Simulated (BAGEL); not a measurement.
**One shape, several levels: singlet CH3BFO+**

We compute a comparison of 6 runs (HF/STO-3G, HF/aug-cc-pVDZ, B3LYP/6-31G*, B3LYP/aug-cc-pVDZ, PBE0/aug-cc-pVDZ, RI-MP2/aug-cc-pVDZ) of singlet CH3BFO+. 

The calculation is run with BAGEL 1.2.2.

2 further runs of the same task are left out: 2 set aside as unsound or not needed.

**1. The system as given**

CH3BFO+: 7 atoms, total charge +1, spin state singlet. As SMILES of the parent species, `CB([O])F`. The coordinates come from a PBE0-D4/def2-TZVP relaxation. That shape belongs to the parent species and isn't relaxed for this state.

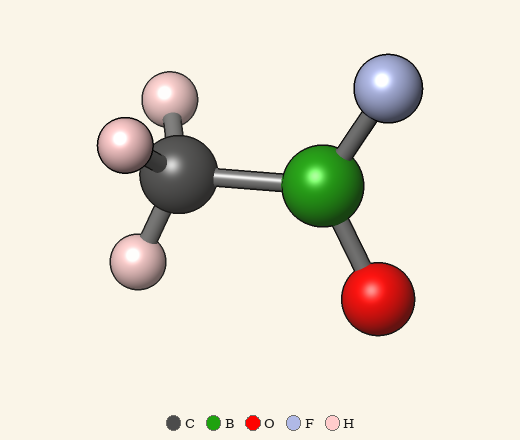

Viewed from a chosen angle; carbon dark grey, boron green, oxygen red, fluorine light blue, hydrogen pink.

**2. A single-point energy at HF/STO-3G (density fitting with qzvpp-jkfit) (run 1)**

Input file input.json:

```json
{ "bagel" : [

{
  "title" : "molecule",
  "basis" : "sto-3g",
  "df_basis" : "qzvpp-jkfit",
  "angstrom" : true,
  "geometry" : [
    { "atom" : "C", "xyz" : [      -0.130900,       0.669700,      -0.104700 ] },
    { "atom" : "B", "xyz" : [       0.184800,      -0.852800,       0.123000 ] },
    { "atom" : "O", "xyz" : [       0.717500,      -1.194100,       1.301000 ] },
    { "atom" : "F", "xyz" : [      -0.059900,      -1.775200,      -0.803000 ] },
    { "atom" : "H", "xyz" : [       0.119000,       1.305500,       0.742900 ] },
    { "atom" : "H", "xyz" : [       0.428900,       1.008800,      -0.981400 ] },
    { "atom" : "H", "xyz" : [      -1.198100,       0.770100,      -0.323300 ] }
  ]
},

{ "title" : "hf", "charge" : 1 },

{ "title" : "print", "file" : "orbitals.molden", "orbitals" : true }

]}
```

Command:

```sh
$ BAGEL_NUM_THREADS=1 BAGEL input.json > input.out
```

The log of the run:

```text
* using 1 threads per process

  ===============================================================
  ===============================================================

  *** Geometry ***

  { "atom" : "C", "xyz" : [     -0.247365,      1.265550,     -0.197854 ] },
  { "atom" : "B", "xyz" : [      0.349221,     -1.611558,      0.232436 ] },
  { "atom" : "O", "xyz" : [      1.355878,     -2.256522,      2.458534 ] },
  { "atom" : "F", "xyz" : [     -0.113195,     -3.354642,     -1.517450 ] },
  { "atom" : "H", "xyz" : [      0.224877,      2.467037,      1.403878 ] },
  { "atom" : "H", "xyz" : [      0.810504,      1.906356,     -1.854577 ] },
  { "atom" : "H", "xyz" : [     -2.264081,      1.455278,     -0.610948 ] },

  Number of auxiliary basis functions:      358

  Since a DF basis is specified, we compute 2- and 3-index integrals:
    o Being stored without compression. Storage requirement is 0.002 GB

  Number of basis functions:       23
  Number of electrons      :       31

    * METHOD: MOLECULE                             0.07

  *** RHF ***

  === Nuclear Repulsion ===
   103.9779109628

      * DIIS with orbital gradients will be used.

  === RHF iteration (sto-3g) ===
      0       -234.89022938          0.03735924           0.01
      1       -235.01262064          0.02435100           0.01
      2       -235.07823758          0.00490942           0.01
[... 19 lines of this table left out ...]
     22       -235.09179078          0.00000001           0.01
    * SCF iteration converged.

    * Permanent dipole moment:
           (   -0.186529,    -0.445603,    -0.613141) a.u.

    * METHOD: HF                                   0.20

    * METHOD: PRINT                                0.00

  ===============================================================
```

Wall time 0.42 s (1 thread of Arm Neoverse V2, shared host); peak memory 0.082 GiB.

**3. The energy at HF/aug-cc-pVDZ (density fitting with qzvpp-jkfit) (run 2)**

input.json: that of step 2 with these lines changed.

```diff
@@ -4,3 +4,3 @@
   "title" : "molecule",
-  "basis" : "sto-3g",
+  "basis" : "aug-cc-pvdz.json",
   "df_basis" : "qzvpp-jkfit",
@@ -18,5 +18,12 @@
 
-{ "title" : "hf", "charge" : 1 },
+{
+  "title" : "hf",
+  "charge" : 1
+},
 
-{ "title" : "print", "file" : "orbitals.molden", "orbitals" : true }
+{
+  "title" : "print",
+  "file" : "orbitals.molden",
+  "orbitals" : true
+}
```

The basis set aug-cc-pVDZ is read from a file made from the Basis Set Exchange's data (not shown).

Command:

```sh
$ BAGEL_NUM_THREADS=1 BAGEL input.json > input.out
```

The log of the run:

```text
* using 1 threads per process

  ===============================================================
  ===============================================================

  *** Geometry ***

[... 20 lines left out ...]
  === Nuclear Repulsion ===
   103.9779109628

      * DIIS with orbital gradients will be used.

  === RHF iteration (aug-cc-pvdz.json) ===
      0       -237.93406809          0.01468122           0.05
      1       -238.11211586          0.00996158           0.05
      2       -238.18590470          0.00252979           0.05
[... 20 lines of this table left out ...]
     23       -238.19990912          0.00000001           0.05
    * SCF iteration converged.

    * Permanent dipole moment:
           (   -0.085789,    -1.052407,    -0.583825) a.u.

    * METHOD: HF                                   1.26

    * METHOD: PRINT                                0.02

  ===============================================================
```

Wall time 1.6 s (1 thread of Arm Neoverse V2, shared host); peak memory 0.12 GiB.

**4. A single-point energy at B3LYP/6-31G(d) (density fitting with qzvpp-jkfit, spherical functions) (run 3)**

Input file calc.json:

```json
{ "bagel": [

{
  "title": "molecule",
  "basis": "6-31gs.json",
  "df_basis": "qzvpp-jkfit",
  "angstrom": true,
  "geometry": [
    { "atom": "C", "xyz": [   -0.130900,    0.669700,   -0.104700 ] },
    { "atom": "B", "xyz": [    0.184800,   -0.852800,    0.123000 ] },
    { "atom": "O", "xyz": [    0.717500,   -1.194100,    1.301000 ] },
    { "atom": "F", "xyz": [   -0.059900,   -1.775200,   -0.803000 ] },
    { "atom": "H", "xyz": [    0.119000,    1.305500,    0.742900 ] },
    { "atom": "H", "xyz": [    0.428900,    1.008800,   -0.981400 ] },
    { "atom": "H", "xyz": [   -1.198100,    0.770100,   -0.323300 ] }
  ]
},
{ "title": "ks", "xc_func": "b3lyp", "charge": 1 },
{ "title": "print", "file": "orbitals.molden", "orbitals": true }

]}
```

The basis set 6-31G* is read from a file made from the Basis Set Exchange's data (not shown).

Command:

```sh
$ BAGEL_NUM_THREADS=1 BAGEL calc.json > calc.out
```

The log of the run:

```text
* using 1 threads per process

  ===============================================================
  ===============================================================

  *** Geometry ***

[... 20 lines left out ...]
    * Removing 12527 points whose weight is below 1.00e-10
[... 2 lines left out ...]
  === Nuclear Repulsion ===
   103.9779109628

       - DIIS with orbital gradients will be used.

  === KS iteration (b3lyp / 6-31gs.json) ===
      0       -211.48982659          0.15870556           0.17
      1       -162.40517555          0.17462986           0.17
      2       -207.73694561          0.17192028           0.17
[... 23 lines of this table left out ...]
     26       -239.40383127          0.00000001           0.16
    * SCF iteration converged.

    * Permanent dipole moment:
           (    0.213510,    -1.481181,    -0.006048) a.u.

    * METHOD: KS                                   4.80

    * METHOD: PRINT                                0.01

  ===============================================================
```

It took 5.1 s on 1 thread of Arm Neoverse V2, shared host; peak memory 0.28 GiB.

Runs 4 to 5 aren't shown in full; the table further down has their settings and results.

**5. The energy at RI-MP2/aug-cc-pVDZ (density fitting with qzvpp-jkfit) (run 6)**

Input file job.json:

```json
{ "bagel" : [

{
  "title" : "molecule",
  "basis" : "aug-cc-pvdz.json",
  "df_basis" : "qzvpp-jkfit",
  "angstrom" : "true",
  "geometry" : [
    { "atom" : "C", "xyz" : [   -0.130900,    0.669700,   -0.104700 ] },
    { "atom" : "B", "xyz" : [    0.184800,   -0.852800,    0.123000 ] },
    { "atom" : "O", "xyz" : [    0.717500,   -1.194100,    1.301000 ] },
    { "atom" : "F", "xyz" : [   -0.059900,   -1.775200,   -0.803000 ] },
    { "atom" : "H", "xyz" : [    0.119000,    1.305500,    0.742900 ] },
    { "atom" : "H", "xyz" : [    0.428900,    1.008800,   -0.981400 ] },
    { "atom" : "H", "xyz" : [   -1.198100,    0.770100,   -0.323300 ] }
  ]
},
{ "title" : "hf", "charge" : 1 },
{ "title" : "mp2", "charge" : 1, "ncore" : 4 }

]}
```

The basis set aug-cc-pVDZ is read from a file made from the Basis Set Exchange's data (not shown).

Command:

```sh
$ BAGEL_NUM_THREADS=1 BAGEL job.json > job.out
```

The log of the run:

```text
* using 1 threads per process

  ===============================================================
  ===============================================================

  *** Geometry ***

[... 31 lines left out ...]
    * SCF iteration converged.
[... 1 line left out ...]
    * Permanent dipole moment:
[... 2 lines left out ...]
    * METHOD: HF                                   1.26

  *** RHF ***

  === Nuclear Repulsion ===
   103.9779109628

      * DIIS with orbital gradients will be used.

  === RHF iteration (aug-cc-pvdz.json) ===
      0       -238.19990912          0.00000000           0.04
    * SCF iteration converged.

    * Permanent dipole moment:
           (   -0.085789,    -1.052407,    -0.583825) a.u.

  === DF-MP2 calculation ===

    * freezing 4 orbitals
    * 3-index integral transformation done
    * assembly done

      MP2 correlation energy:   -0.5966113206      0.04

      MP2 total energy:       -238.7965204377

    * METHOD: MP2                                  0.15

  ===============================================================
```

Run time: 1.7 s. Hardware: 1 thread of Arm Neoverse V2, shared host; peak memory 0.12 GiB.

**6. All runs side by side**

| run | level | frozen core orbitals | energy (Eh) | HOMO energy (eV) | LUMO energy (eV) | HOMO–LUMO gap (eV) | wall time |
| --- | --- | --- | --- | --- | --- | --- | --- |
| 1 | HF/STO-3G (density fitting with qzvpp-jkfit) | – | -235.091791 | -20.02 | -8.65 | 11.37 | 0.42 s |
| 2 | HF/aug-cc-pVDZ (density fitting with qzvpp-jkfit) | – | -238.199909 | -21.68 | -10.88 | 10.79 | 1.6 s |
| 3 | B3LYP/6-31G* (density fitting with qzvpp-jkfit, spherical functions) | – | -239.403831 | -17.67 | -15.36 | 2.32 | 5.1 s |
| 4 | B3LYP/aug-cc-pVDZ (density fitting with qzvpp-jkfit) | – | -239.431084 | -17.85 | -15.48 | 2.38 | 10 s |
| 5 | PBE0/aug-cc-pVDZ (density fitting with qzvpp-jkfit) | – | -239.161924 | -18.13 | -15.26 | 2.86 | 10 s |
| 6 | RI-MP2/aug-cc-pVDZ (density fitting with qzvpp-jkfit) | 4 | -238.796520 | – | – | – | 1.7 s |

**7. Summary of results**

```
                                          quantity          value
                               run 6: total energy  -238.79652 Eh
run 6: correlation energy (4 core orbitals frozen)     -596.6 mEh
```

What this shows: Over runs 1, 2, 3, 4, 5 the HOMO–LUMO gap runs from 2.32 eV (B3LYP/6-31G*) to 11.37 eV (HF/STO-3G). The two ends differ in method and basis. Totals of different functionals can't be ranked against each other. In run 1 the basis is minimal, so the values are rough. All runs together took 29 s, the longest 10 s.
